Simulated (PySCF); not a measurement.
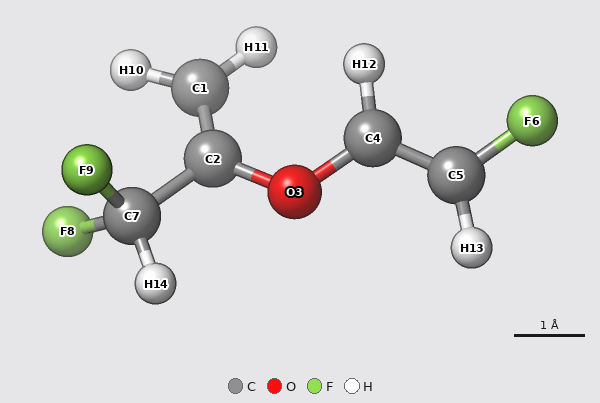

**Figure 1.** The input geometry (ball-and-stick view, seen at a tilt; atoms are numbered from 1 in the order of the input). Bond lengths as drawn: C–C 1.33 to 1.51 Å, C–F 1.34 to 1.36 Å, C–H 1.07 to 1.10 Å and C–O 1.36 to 1.37 Å.

# Spin–spin coupling calculation, with input and output: C₅H₅F₃O

System: C₅H₅F₃O.
Method: PBE0/6-31G indirect spin-spin coupling, non-relativistic, gas phase (PySCF 2.14.0).

The run did not end well. The geometry comes from this level: GFN2-xTB.

### The input
```
{"job": {"kind": "j", "xc": "PBE0", "basis": "6-31G", "scf": {"guess": "1e", "max_cycle": 71}}, "charge": 0, "multiplicity": 1}
C     -0.752986     1.292825    -0.846460
C     -0.763841     0.161184    -0.155483
O      0.297397    -0.604598     0.234800
C      1.549209    -0.071010     0.217411
C      2.617829    -0.851526     0.285589
F      3.843450    -0.309618     0.328191
C     -2.053603    -0.475774     0.317151
F     -3.023045    -0.380404    -0.619584
F     -2.530446     0.163935     1.415770
H     -1.681320     1.781133    -1.076447
H      0.145947     1.751933    -1.214570
H      1.640654     1.006364     0.194053
H      2.623605    -1.928613     0.322688
H     -1.913529    -1.536304     0.574726
```

The first line tells a small driver script what to run in PySCF; the rest is the geometry in Å.

Run on 1 CPU thread, shared host.

Command:
```bash
OMP_NUM_THREADS=1 python <driver script> task.json out
```

### Output
```
final grid: 128920 points
cycle   1  E = -403.0360800018  dE =  1.018e+02  |g| = 7.330e+00  |ddm| = 1.716e+02
cycle   2  E = -360.5728379809  dE =  4.246e+01  |g| = 8.480e+00  |ddm| = 1.751e+02
cycle   3  E = -541.0328098913  dE = -1.805e+02  |g| = 7.894e+00  |ddm| = 3.266e+01
cycle   4  E = -486.7191853447  dE =  5.431e+01  |g| = 9.997e+00  |ddm| = 4.464e+01
cycle   5  E = -495.8309797980  dE = -9.112e+00  |g| = 9.805e+00  |ddm| = 8.341e+00
cycle   6  E = -495.9885948473  dE = -1.576e-01  |g| = 9.801e+00  |ddm| = 4.122e-01
cycle   7  E = -496.0329558132  dE = -4.436e-02  |g| = 9.804e+00  |ddm| = 5.529e-02
cycle   8  E = -495.8903321033  dE =  1.426e-01  |g| = 9.800e+00  |ddm| = 7.081e-01
cycle   9  E = -495.8279565828  dE =  6.238e-02  |g| = 9.793e+00  |ddm| = 2.287e-01
cycle  10  E = -360.0720180766  dE =  1.358e+02  |g| = 8.927e+00  |ddm| = 1.383e+02
[... 51 cycles left out ...]
cycle  62  E = -441.7522652387  dE =  7.510e-01  |g| = 1.095e+01  |ddm| = 1.226e+00
cycle  63  E = -452.9733148244  dE = -1.122e+01  |g| = 9.649e+00  |ddm| = 1.321e+01
cycle  64  E = -301.3365603176  dE =  1.516e+02  |g| = 6.527e+00  |ddm| = 3.304e+02
cycle  65  E = -432.8464323421  dE = -1.315e+02  |g| = 9.892e+00  |ddm| = 3.305e+02
cycle  66  E = -445.4302033051  dE = -1.258e+01  |g| = 1.070e+01  |ddm| = 1.224e+01
cycle  67  E = -446.5810150045  dE = -1.151e+00  |g| = 1.066e+01  |ddm| = 1.871e+00
cycle  68  E = -446.3557555777  dE =  2.253e-01  |g| = 1.062e+01  |ddm| = 3.560e-01
cycle  69  E = -447.1757087079  dE = -8.200e-01  |g| = 1.084e+01  |ddm| = 1.781e+00
cycle  70  E = -446.2858627956  dE =  8.898e-01  |g| = 1.063e+01  |ddm| = 9.550e-01
cycle  71  E = -446.2593751819  dE =  2.649e-02  |g| = 1.065e+01  |ddm| = 2.302e-01
SCF not converged, last energy = -446.2593751819
```

### What the run reported

```csv
quantity,value
outcome,not converged
total energy,−446.259375 hartree
HOMO,−44.04 eV
LUMO,−43.57 eV
dipole moment,431.02 D
wall time,22 s
peak memory,0.63 GiB
```

Some settings of this run were drawn to be unusual or wrong. The run did not converge. At least one of its steps failed, so the values that rest on that step are not results.

Hardware used: one thread of Arm Neoverse V1. The machine was shared with other jobs.
